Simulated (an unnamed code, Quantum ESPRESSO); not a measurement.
# 1T-BiTeBr, 2 layers, AA stacking: the dipole at a withheld member of a series

How the rows were computed: Quantum ESPRESSO 7.5, PBE, GBRV ultrasoft. Cell and atoms are relaxed without a field with a D3(BJ) correction and then held. Sawtooth field with dipole correction, 17 Å of vacuum in the starting cell, Fermi-Dirac smearing of 0.002 Ry; bands along a path at each field. The series steps the field along the normal.

```
field along the normal  dipole (e Å)
                 0 V/Å         0.136
              0.05 V/Å         0.186
               0.1 V/Å         0.235
               0.3 V/Å         0.433
               0.4 V/Å         0.532
```

To predict: What is the dipole at 0.2 V/Å?

**Fit.** The rows at 0.1 V/Å and 0.3 V/Å give a slope of (0.433 − (0.235))/(0.3 − (0.1)) = 0.99, so a straight line gives 0.334 e Å. A parabola through these and the row at 0.05 V/Å gives 0.334 e Å.

What the calculation gave: 0.334 e Å. The line misses by 0.000 and the parabola by 0.000 e Å. Both misses are under 5 % of the step from the nearer row.

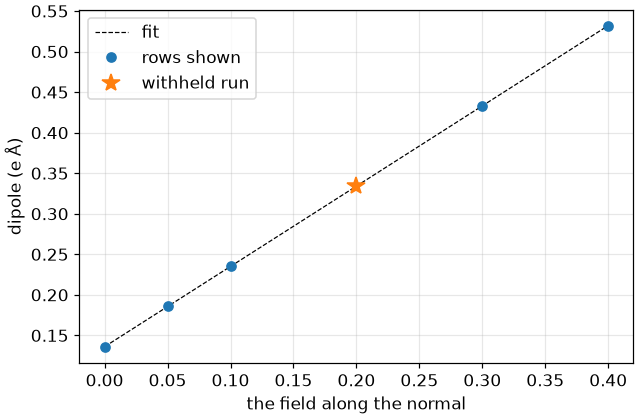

The rows shown, the fit and the withheld run.

**Limits.** Ions are held; semilocal gaps are too small; in strong fields empty levels can belong to the vacuum; one stacking. Members without a usable value, or on the other side of zero field or charge, are not listed.

Wall times in the study that this comes from, which may hold more runs than are used here (PBE, BiTeBr, 6 atoms), all on 4 MPI ranks of Arm Neoverse V1, shared host:

| program | run | k-mesh | cutoff | runs | wall time |
| --- | --- | --- | --- | --- | --- |
| Quantum ESPRESSO's pw.x | SCF | 6×6×1 | 40 Ry | 11 | 63 s to 2.2 min each |
| Quantum ESPRESSO's pp.x | post-processing | – | – | 11 | 1.4 s each |
| Quantum ESPRESSO's pw.x | bands at fixed density | – | 40 Ry | 11 | 54 to 61 s each |

Each time is that of one step. Some steps read the files of earlier runs, which need not all be listed here.

[Logs are printed without paths, hosts, clocks, repeated set-up lines and the standing remarks that a program may print on its own settings, such as how far it seeks lower states.]
